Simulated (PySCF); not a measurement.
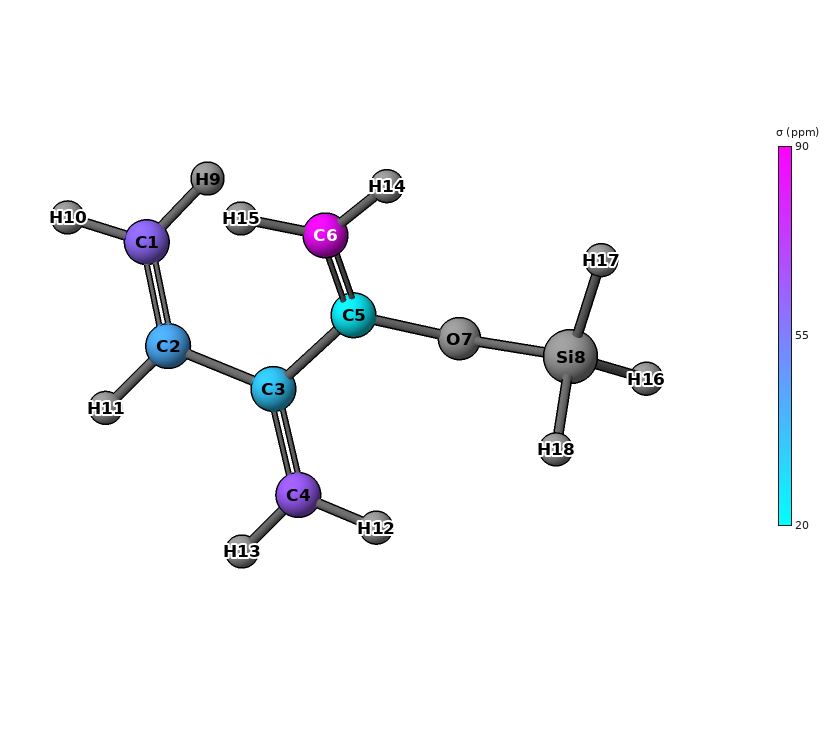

Atoms are coloured by their isotropic NMR shieldings (C only, the others grey). Geometry: an image of a reaction path computed with GFN2-xTB, not a minimum. Level of theory: GIAO PBE0/pcSseg-1 NMR shielding, non-relativistic, gas phase (PySCF 2.14.0).

List the isotropic NMR shieldings of the C atoms.

| atom | σ (ppm) |
| --- | --- |
| C1 | 60.2 |
| C2 | 41.8 |
| C3 | 34.3 |
| C4 | 63.9 |
| C5 | 23.6 |
| C6 | 86.6 |

The PBE0/pcSseg-1 NMR shielding run behind this (18 atoms in its input) took 40 s on one thread of Intel Xeon Platinum 8488C, with a peak memory of 0.92 GiB. The host was shared with other jobs.
